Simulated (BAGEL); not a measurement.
**C2H8Si (SiEtH3) at PBE0/def2-SVP (density fitting with qzvpp-jkfit)**

Aim: the energy change on altering one bond length of C2H8Si (SiEtH3) at PBE0/def2-SVP (density fitting with qzvpp-jkfit), from 2 runs. 

The results are computed with BAGEL 1.2.2.

## Step 1: Starting point

C2H8Si has 11 atoms, charge 0, and is taken as a singlet. As SMILES, `[H][Si]([H])([H])CC`. Geometry: relaxed at GFN2-xTB.

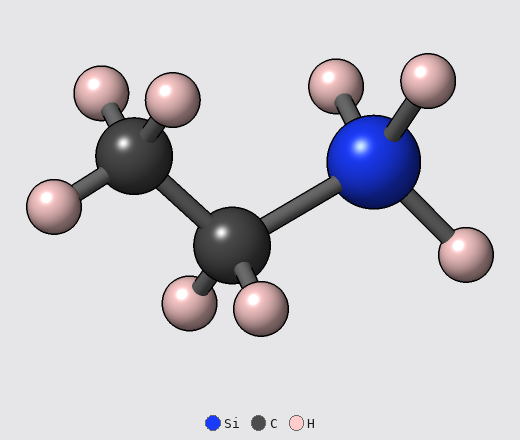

Viewed from a chosen angle; silicon blue, carbon dark grey, hydrogen pink.

## Step 2: The energy at PBE0/def2-SVP (density fitting with qzvpp-jkfit)

The input, input.json:

```json
{ "bagel" : [

{
  "title" : "molecule",
  "basis" : "svp",
  "df_basis" : "qzvpp-jkfit",
  "angstrom" : true,
  "geometry" : [
    { "atom" : "Si", "xyz" : [      -0.305440,      -0.417630,      -1.398980 ] },
    { "atom" : "C", "xyz" : [      -0.287510,      -0.416870,       0.502940 ] },
    { "atom" : "C", "xyz" : [       0.524350,       0.732830,       1.090360 ] },
    { "atom" : "H", "xyz" : [       0.119170,      -1.361270,       0.869600 ] },
    { "atom" : "H", "xyz" : [      -1.310740,      -0.357840,       0.879710 ] },
    { "atom" : "H", "xyz" : [       0.505600,       0.708020,       2.179840 ] },
    { "atom" : "H", "xyz" : [       1.562010,       0.673650,       0.768570 ] },
    { "atom" : "H", "xyz" : [       0.123950,       1.691430,       0.766640 ] },
    { "atom" : "H", "xyz" : [       1.069910,      -0.448540,      -1.903060 ] },
    { "atom" : "H", "xyz" : [      -0.970690,       0.795280,      -1.883150 ] },
    { "atom" : "H", "xyz" : [      -1.030600,      -1.599060,      -1.872470 ] }
  ]
},

{
  "title" : "ks",
  "xc_func" : "pbe0"
},

{
  "title" : "print",
  "file" : "orbitals.molden",
  "orbitals" : true
}

]}
```

On the command line:

```sh
$ BAGEL_NUM_THREADS=1 BAGEL input.json > input.out
```

The log of the run:

```text
* using 1 threads per process

  ===============================================================
  ===============================================================

  *** Geometry ***

  { "atom" : "Si", "xyz" : [     -0.577198,     -0.789206,     -2.643689 ] },
  { "atom" : "C", "xyz" : [     -0.543315,     -0.787770,      0.950419 ] },
  { "atom" : "C", "xyz" : [      0.990878,      1.384848,      2.060482 ] },
  { "atom" : "H", "xyz" : [      0.225199,     -2.572427,      1.643306 ] },
  { "atom" : "H", "xyz" : [     -2.476940,     -0.676220,      1.662411 ] },
  { "atom" : "H", "xyz" : [      0.955446,      1.337964,      4.119301 ] },
  { "atom" : "H", "xyz" : [      2.951771,      1.273014,      1.452387 ] },
  { "atom" : "H", "xyz" : [      0.234232,      3.196339,      1.448740 ] },
  { "atom" : "H", "xyz" : [      2.021837,     -0.847618,     -3.596262 ] },
  { "atom" : "H", "xyz" : [     -1.834338,      1.502861,     -3.558638 ] },
  { "atom" : "H", "xyz" : [     -1.947552,     -3.021785,     -3.538455 ] },

  Number of auxiliary basis functions:      422

  Since a DF basis is specified, we compute 2- and 3-index integrals:
    o Being stored without compression. Storage requirement is 0.025 GB

  Number of basis functions:       86
  Number of electrons      :       34

    * METHOD: MOLECULE                             0.16

  *** Kohn-Sham DFT ***

    * Removing 20209 points whose weight is below 1.00e-10
    * Grid points: 143757

  === Nuclear Repulsion ===
   112.6449176476

       - DIIS with orbital gradients will be used.

  === KS iteration (pbe0 / svp) ===
      0       -346.88416149          0.10852809           0.40
      1       -351.26161204          0.10839872           0.38
      2       -344.28455540          0.14193068           0.38
      3       -368.25551824          0.06380773           0.38
      4       -369.73312195          0.02901342           0.38
      5       -370.01093451          0.01601231           0.37
      6       -370.10956057          0.00686039           0.38
      7       -370.13407774          0.00149731           0.37
      8       -370.13514391          0.00037672           0.36
      9       -370.13521164          0.00005045           0.36
     10       -370.13521255          0.00001235           0.39
     11       -370.13521262          0.00000236           0.40
     12       -370.13521262          0.00000039           0.39
     13       -370.13521262          0.00000016           0.39
     14       -370.13521262          0.00000005           0.39
     15       -370.13521262          0.00000001           0.39
    * SCF iteration converged.

    * Permanent dipole moment:
           (   -0.007792,    -0.006318,    -0.263502) a.u.

    * METHOD: KS                                   6.88

    * METHOD: PRINT                                0.01

  ===============================================================
```

Run time: 7.5 s. Hardware: 1 thread of Arm Neoverse V2, shared host; peak memory 0.54 GiB.

## Step 3: The distorted shape at the same level

The input, input.json:

```json
{ "bagel": [

{
  "title": "molecule",
  "basis": "svp",
  "df_basis": "qzvpp-jkfit",
  "angstrom": true,
  "geometry": [
    { "atom": "Si", "xyz": [   -0.549022,   -0.762574,   -1.575223 ] },
    { "atom": "C", "xyz": [   -0.531092,   -0.761814,    0.326697 ] },
    { "atom": "C", "xyz": [    0.524350,    0.732830,    1.090360 ] },
    { "atom": "H", "xyz": [   -0.124412,   -1.706214,    0.693357 ] },
    { "atom": "H", "xyz": [   -1.554322,   -0.702784,    0.703467 ] },
    { "atom": "H", "xyz": [    0.505600,    0.708020,    2.179840 ] },
    { "atom": "H", "xyz": [    1.562010,    0.673650,    0.768570 ] },
    { "atom": "H", "xyz": [    0.123950,    1.691430,    0.766640 ] },
    { "atom": "H", "xyz": [    0.826328,   -0.793484,   -2.079303 ] },
    { "atom": "H", "xyz": [   -1.214272,    0.450336,   -2.059393 ] },
    { "atom": "H", "xyz": [   -1.274182,   -1.944004,   -2.048713 ] }
  ]
},
{ "title": "ks", "xc_func": "pbe0" },
{ "title": "print", "file": "orbitals.molden", "orbitals": true }

]}
```

On the command line:

```sh
$ BAGEL_NUM_THREADS=1 BAGEL input.json > input.out
```

The log of the run:

```text
* using 1 threads per process

  ===============================================================
  ===============================================================

  *** Geometry ***

  { "atom" : "Si", "xyz" : [     -1.037501,     -1.441056,     -2.976740 ] },
  { "atom" : "C", "xyz" : [     -1.003618,     -1.439620,      0.617368 ] },
  { "atom" : "C", "xyz" : [      0.990878,      1.384848,      2.060482 ] },
  { "atom" : "H", "xyz" : [     -0.235105,     -3.224277,      1.310255 ] },
  { "atom" : "H", "xyz" : [     -2.937243,     -1.328069,      1.329360 ] },
  { "atom" : "H", "xyz" : [      0.955446,      1.337964,      4.119301 ] },
  { "atom" : "H", "xyz" : [      2.951771,      1.273014,      1.452387 ] },
  { "atom" : "H", "xyz" : [      0.234232,      3.196339,      1.448740 ] },
  { "atom" : "H", "xyz" : [      1.561534,     -1.499467,     -3.929313 ] },
  { "atom" : "H", "xyz" : [     -2.294642,      0.851012,     -3.891689 ] },
  { "atom" : "H", "xyz" : [     -2.407855,     -3.673635,     -3.871506 ] },

  Number of auxiliary basis functions:      422

  Since a DF basis is specified, we compute 2- and 3-index integrals:
    o Being stored without compression. Storage requirement is 0.025 GB

  Number of basis functions:       86
  Number of electrons      :       34

    * METHOD: MOLECULE                             0.17

  *** Kohn-Sham DFT ***

    * Removing 19077 points whose weight is below 1.00e-10
    * Grid points: 144889

  === Nuclear Repulsion ===
   105.5870523703

       - DIIS with orbital gradients will be used.

  === KS iteration (pbe0 / svp) ===
      0       -343.02708819          0.09227532           0.40
      1       -325.39797305          0.13790913           0.38
      2       -344.88463158          0.11236103           0.37
      3       -368.69330331          0.05079754           0.38
      4       -369.91720724          0.01875460           0.38
      5       -369.99564224          0.01178804           0.38
      6       -369.98163440          0.01416212           0.38
      7       -370.07397466          0.00402032           0.38
      8       -370.08236817          0.00055068           0.38
      9       -370.08249040          0.00027071           0.38
     10       -370.08252438          0.00005162           0.38
     11       -370.08252561          0.00000821           0.37
     12       -370.08252564          0.00000364           0.38
     13       -370.08252564          0.00000034           0.38
     14       -370.08252564          0.00000023           0.38
     15       -370.08252564          0.00000006           0.38
     16       -370.08252564          0.00000002           0.37
     17       -370.08252564          0.00000001           0.37
    * SCF iteration converged.

    * Permanent dipole moment:
           (   -0.029192,    -0.035947,    -0.261282) a.u.

    * METHOD: KS                                   7.58

    * METHOD: PRINT                                0.01

  ===============================================================
```

It took 8.1 s on 1 thread of Arm Neoverse V2, shared host; peak memory 0.54 GiB.

## Step 4: What came out

Level: PBE0/def2-SVP (density fitting with qzvpp-jkfit).

```
                                                         quantity          value
                                        first shape: total energy  -370.13521 Eh
                                       first shape: dipole moment         0.67 D
                                         first shape: HOMO energy       -8.45 eV
                                         first shape: LUMO energy        1.19 eV
                                       first shape: HOMO–LUMO gap        9.64 eV
                                    distorted shape: total energy  -370.08253 Eh
                                   distorted shape: dipole moment         0.67 D
                                     distorted shape: HOMO energy       -8.40 eV
                                     distorted shape: LUMO energy        0.70 eV
                                   distorted shape: HOMO–LUMO gap        9.10 eV
energy change with the C2–C3 bond stretched from 1.525 to 1.983 Å       1.434 eV
```

With the C2–C3 bond stretched from 1.525 to 1.983 Å the energy rises by 1.43 eV (33 kcal/mol). The first shape isn't relaxed at this level, so the change isn't measured from a minimum.
